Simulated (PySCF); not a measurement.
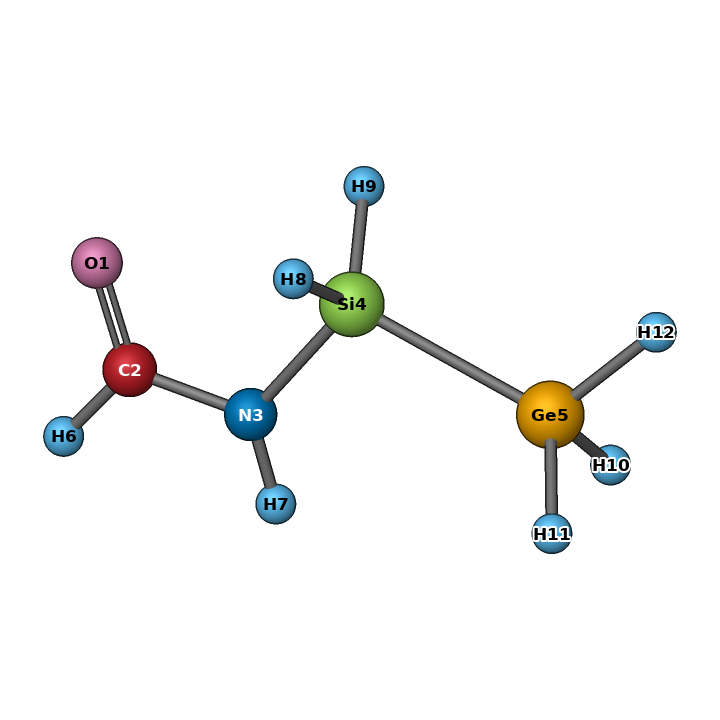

The questions are on isotropic NMR shieldings of the H atoms. Geometry: an end point of a reaction path computed with GFN2-xTB. Method: GIAO PBE0/pcSseg-1 NMR shielding, non-relativistic, gas phase (PySCF 2.14.0).

Give the isotropic NMR shieldings of the H atoms atom by atom.

| atom | σ (ppm) |
| --- | --- |
| H6 | 23.22 |
| H7 | 27.22 |
| H8 | 26.64 |
| H9 | 26.66 |
| H10 | 28.63 |
| H11 | 28.62 |
| H12 | 28.77 |

Timing: the PBE0/pcSseg-1 NMR shielding run behind this (12 atoms in its input) took 11 s on one thread of Arm Neoverse V2, with a peak memory of 0.84 GiB. The host was shared, so the time is rough.
